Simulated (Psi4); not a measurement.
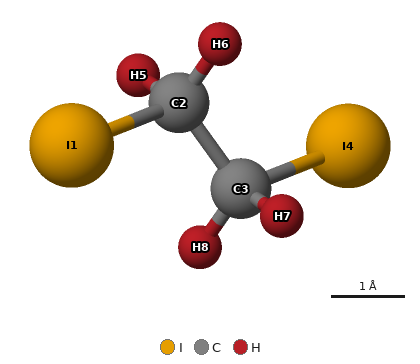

Fig. 1: The structure as given in the input (ball-and-stick view, seen at a tilt; atoms are numbered from 1 in the order of the input). Bond lengths as drawn: C–C 1.50 Å, C–H 1.09 Å and C–I 2.15 Å.

# C2H4I2 (charge +1): single-point calculation (part 1 of 2)

- system: C2H4I2 (1,2-diiodoethane), charge +1, multiplicity 2
- method: wB97X/def2-SVP, UKS, core potentials def2 (Psi4 1.11)

The geometry is that of the parent species in another charge or spin state. The geometry comes from this level: PBE0-D4/def2-TZVP.

### What the program printed
```
h
    h
    h

    -----------------------------------------------------------------------

    Memory:     2.0 GiB
    Threads:    1
                ecpint, einsums, f̶o̶r̶t̶e̶, gauxc, gcp, g̶d̶m̶a̶, geometric, g̶p̶u̶_̶d̶f̶c̶c̶,
                i̶n̶t̶e̶g̶r̶a̶t̶o̶r̶x̶x̶, i̶p̶i̶, libefp, m̶d̶i̶, m̶p̶2̶d̶, m̶r̶c̶c̶, ooo,
                o̶p̶e̶n̶f̶e̶r̶m̶i̶o̶n̶p̶s̶i̶4̶, pcmsolver, p̶s̶i̶4̶f̶o̶c̶k̶c̶i̶, p̶s̶i̶x̶a̶s̶,
                p̶y̶e̶i̶n̶s̶u̶m̶s̶, r̶e̶s̶p̶, s̶i̶m̶i̶n̶t̶, s̶n̶s̶m̶p̶2̶,
                v̶2̶r̶d̶m̶_̶c̶a̶s̶s̶c̶f̶

   => Loading Basis Set <=

    Name: DEF2-SVP
    Role: ORBITAL
    Keyword: BASIS

    !!!  WARNING: ECP capability is in beta. Please check occupations closely.  !!!

         ---------------------------------------------------------
                                   SCF
                              UKS Reference
                        1 Threads,   2098 MiB Core
         ---------------------------------------------------------

  ==> Geometry <==

    Molecular point group: c1
    Full point group: C1

    Geometry (in Angstrom), charge = 1, multiplicity = 2:

       Center              X                  Y                   Z               Mass
    ------------   -----------------  -----------------  -----------------  -----------------
         I           -1.435837903561     1.715518936133    -1.122269313020   126.904471900000
         C            0.245012096439     0.554798936133    -0.437359313020    12.000000000000
         C           -0.245047903561    -0.555131063867     0.436910686980    12.000000000000
         I            1.435842096439    -1.715481063867     1.122320686980   126.904471900000
         H            0.739562096439     0.197048936133    -1.336449313020     1.007825032230
         H            0.888642096439     1.254268936133     0.089320686980     1.007825032230
         H           -0.739847903561    -0.197371063867     1.335850686980     1.007825032230
         H           -0.888457903561    -1.254761063867    -0.089849313020     1.007825032230

  Running in c1 symmetry.

  Rotational constants: A =      0.93690  B =      0.01055  C =      0.01047 [cm^-1]
  Rotational constants: A =  28087.57810  B =    316.24268  C =    313.96413 [MHz]
  Nuclear repulsion =  260.779775063449677

  Charge       = 1
  Multiplicity = 2
  Electrons    = 65
  Nalpha       = 33
  Nbeta        = 32

  ==> Algorithm <==

  SCF Algorithm Type is PK.
  DIIS enabled.
  MOM disabled.
  Fractional occupation disabled.
  Guess Type is SAD.
  Energy threshold   = 1.00e-09
  Density threshold  = 1.00e-08
  Integral threshold = 1.00e-12

  ==> Primary Basis <==

  Basis Set: DEF2-SVP
    Blend: DEF2-SVP
    Number of shells: 44
    Number of basis functions: 100
    Number of Cartesian functions: 106
    Spherical Harmonics?: true
    Max angular momentum: 2

  Core potential: DEF2-SVP
    Number of shells: 8
    Number of ECP primitives: 58
    Number of ECP core electrons: 56
    Max angular momentum: 3

  ==> DFT Potential <==

   => LibXC <=

    Version 7.1.2

   => Composite Functional: WB97X <=

    wB97X Hyb-GGA Exchange-Correlation Functional

    Deriv               =              1
    GGA                 =           TRUE
    Meta                =          FALSE

    Exchange Hybrid     =           TRUE
    MP2 Hybrid          =          FALSE

   => Exchange-Correlation Functionals <=

    1.0000   wB97X range-separated functional

   => Exact (HF) Exchange <=

    0.8423            HF,LR [omega = 0.3000]
    0.1577               HF

   => LibXC Density Thresholds  <==

    XC_HYB_GGA_XC_WB97X:  1.00E-14

   => Molecular Quadrature <=

    Radial Scheme          =       TREUTLER
    Pruning Scheme         =           NONE
    Nuclear Scheme         =       TREUTLER

    Blocking Scheme        =         OCTREE
    BS radius alpha        =              1
    Pruning alpha          =              1
    Radial Points          =             99
    Spherical Points       =            590
    Total Points           =         429926
    Total Blocks           =           3080
    Max Points             =            256
    Max Functions          =             95
    Weights Tolerance      =       1.00E-15

  ==> Integral Setup <==

  Using in-core PK algorithm.
   Calculation information:
      Number of atoms:                   8
      Number of AO shells:              44
      Number of primitives:             90
      Number of atomic orbitals:       106
      Number of basis functions:       100

      Integral cutoff                 1.00e-12
      Number of threads:                 1

  Performing in-core PK
  Using 38261325 doubles for integral storage.
  We computed 446347 shell quartets total.
  Whereas there are 490545 unique shell quartets.

  Computing range-separated integrals for PK
  We computed 446347 wK shell quartets total.
  Whereas there are 490545 wK unique shell quartets.

  ==> DiskJK: Disk-Based J/K Matrices <==

    J tasked:                  Yes
    K tasked:                  Yes
    wK tasked:                 Yes
    Omega:               3.000E-01
    Memory [MiB]:              762
    Schwarz Cutoff:          1E-12

  Cached 50.0% of DFT collocation blocks in 0.507 [GiB].

  Minimum eigenvalue in the overlap matrix is 3.8308321046E-03.
  Reciprocal condition number of the overlap matrix is 6.8145049844E-04.
    Using symmetric orthogonalization.

  ==> Pre-Iterations <==

  SCF Guess: Superposition of Atomic Densities via on-the-fly atomic UHF (no occupation information).

   -------------------------
    Irrep   Nso     Nmo
   -------------------------
     A        100     100
   -------------------------
    Total     100     100
   -------------------------

  ==> Iterations <==

                        Total Energy        Delta E     RMS |[F,P]|

   @UKS iter SAD:  -667.55206042825660   -6.67552e+02   0.00000e+00
   @UKS iter   1:  -673.51777230010225   -5.96571e+00   4.93381e-03 ADIIS/DIIS
   @UKS iter   2:  -673.63456965903561   -1.16797e-01   2.84921e-03 ADIIS/DIIS
   @UKS iter   3:  -673.66830483228568   -3.37352e-02   7.06257e-04 ADIIS/DIIS
   @UKS iter   4:  -673.67138511000815   -3.08028e-03   2.79064e-04 ADIIS/DIIS
   @UKS iter   5:  -673.67192855011069   -5.43440e-04   3.96530e-05 DIIS
   @UKS iter   6:  -673.67199917324388   -7.06231e-05   2.32444e-05 DIIS
   @UKS iter   7:  -673.67205877762433   -5.96044e-05   2.17736e-05 DIIS
   @UKS iter   8:  -673.67211831797590   -5.95404e-05   2.12315e-05 DIIS
   @UKS iter   9:  -673.67222146576512   -1.03148e-04   2.06608e-05 DIIS
[... 31 lines of further cycles ...]
   @UKS iter  41:  -673.67313293270013   -3.19687e-09   1.74622e-08 DIIS
   @UKS iter  42:  -673.67313295829945   -2.55993e-08   1.48265e-07 DIIS
   @UKS iter  43:  -673.67313295807912    2.20325e-10   1.41650e-07 DIIS
   @UKS iter  44:  -673.67313295802330    5.58202e-11   1.46051e-07 DIIS
   @UKS iter  45:  -673.67313295773135    2.91948e-10   1.24313e-07 DIIS
   @UKS iter  46:  -673.67313295802080   -2.89447e-10   1.14020e-07 DIIS
   @UKS iter  47:  -673.67313295912879   -1.10799e-09   5.74385e-08 DIIS
   @UKS iter  48:  -673.67313295951146   -3.82670e-10   4.34244e-08 DIIS
   @UKS iter  49:  -673.67313295999236   -4.80895e-10   3.48780e-08 DIIS
   @UKS iter  50:  -673.67313296038492   -3.92561e-10   4.12316e-09 DIIS
  Energy and wave function converged.

  ==> Post-Iterations <==

   Electrons on quadrature grid:
      Nalpha   =   33.0000010728 ; deviation = 1.073e-06
      Nbeta    =   32.0000011146 ; deviation = 1.115e-06
      Ntotal   =   65.0000021874 ; deviation = 2.187e-06

   @Spin Contamination Metric:   4.115910117E-03
   @S^2 Expected:                7.500000000E-01
   @S^2 Observed:                7.541159101E-01
   @S   Expected:                5.000000000E-01
   @S   Observed:                5.000000000E-01

    Orbital Energies [Eh]
    ---------------------

    Alpha Occupied:

       1A    -10.523349     2A    -10.523263     3A     -7.167374
       4A     -7.167371     5A     -5.199880     6A     -5.199877
       7A     -5.195249     8A     -5.195246     9A     -5.183395
      10A     -5.183392    11A     -2.257651    12A     -2.257638
      13A     -2.256992    14A     -2.256981    15A     -2.247518
      16A     -2.247515    17A     -2.243266    18A     -2.243263
      19A     -2.241157    20A     -2.241154    21A     -1.144417
      22A     -1.060831    23A     -0.993798    24A     -0.924097
      25A     -0.799938    26A     -0.730541    27A     -0.710212
      28A     -0.692782    29A     -0.615680    30A     -0.580200
      31A     -0.576029    32A     -0.559728    33A     -0.556175

    Alpha Virtual:

      34A     -0.163858    35A     -0.121426    36A      0.000209
      37A      0.023052    38A      0.026518    39A      0.053691
      40A      0.079199    41A      0.169174    42A      0.198879
      43A      0.223407    44A      0.223997    45A      0.251365
      46A      0.252127    47A      0.274117    48A      0.286868
      49A      0.299821    50A      0.302338    51A      0.307260
      52A      0.321922    53A      0.333906    54A      0.340773
      55A      0.341357    56A      0.362673    57A      0.403938
      58A      0.481525    59A      0.520972    60A      0.539691
      61A      0.575437    62A      0.579466    63A      0.590845
      64A      0.604504    65A      0.620048    66A      0.687148
      67A      0.707147    68A      0.785269    69A      0.828018
      70A      0.924418    71A      1.129405    72A      1.146019
      73A      1.248962    74A      1.532339    75A      1.610396
      76A      1.628914    77A      1.673210    78A      1.719521
      79A      1.733055    80A      1.828245    81A      1.840650
      82A      1.861657    83A      2.009839    84A      2.015724
      85A      2.265551    86A      2.308765    87A      2.407348
      88A      2.423400    89A      2.652178    90A      2.802382
      91A      2.877184    92A      2.898378    93A     18.581450
      94A     18.599592    95A     18.629769    96A     18.648898
      97A     18.908806    98A     18.943827    99A     56.310448
     100A     56.364456

    Beta Occupied:

       1A    -10.523315     2A    -10.523232     3A     -7.165505
       4A     -7.165502     5A     -5.199070     6A     -5.199067
       7A     -5.191679     8A     -5.191676     9A     -5.182638
      10A     -5.182635    11A     -2.255599    12A     -2.255590
      13A     -2.254416    14A     -2.254365    15A     -2.246966
      16A     -2.246963    17A     -2.240814    18A     -2.240785
      19A     -2.239417    20A     -2.239392    21A     -1.140546
      22A     -1.044715    23A     -0.973311    24A     -0.919017
      25A     -0.795286    26A     -0.729620    27A     -0.705662
      28A     -0.686269    29A     -0.610919    30A     -0.552572
      31A     -0.549388    32A     -0.482317

    Beta Virtual:
```

Cost: the Psi4 run behind this (8 atoms in its input) took 1.8 min (wall time) on one thread of Intel Xeon Platinum 8488C (Sapphire Rapids). The host was shared with other jobs, which can slow a run.
